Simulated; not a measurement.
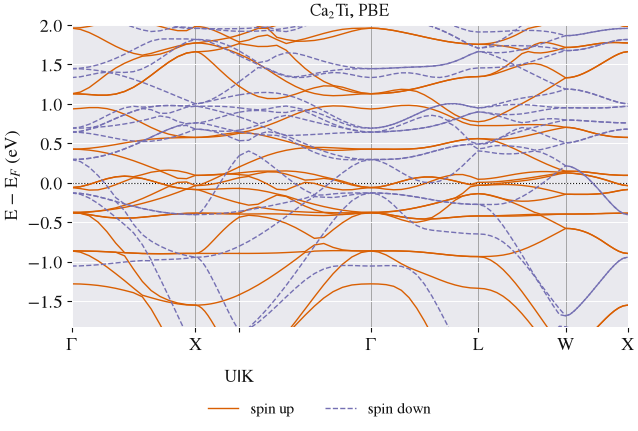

Describe the figure.

Band structure of Ca₂Ti, space group Fd-3m (No. 227), 6 atoms in the cell. Computed with an electronic-structure code: DFT PBE, scalar-relativistic, plane waves, PAW, spin-polarised, 8×8×8 k mesh, 420 eV cutoff. Energies are counted from the Fermi level.

A metal: bands cross the Fermi level along this path. Bands cross the Fermi level on every line of the path. 6 bands within 1.5 eV of the Fermi level are narrower than 0.3 eV along the path; they lie between −0.5 and 0.9 eV and signal localised states.

The structure is an invented one, so it need not be a known or stable phase. A lower state was found for this cell.

The run behind this (6 atoms in its input, 3 SCF iterations) needed 2 min (wall time) on one thread of Arm Neoverse V2, with a peak memory of 0.92 GiB. The host was shared with other jobs. The program was a development build.
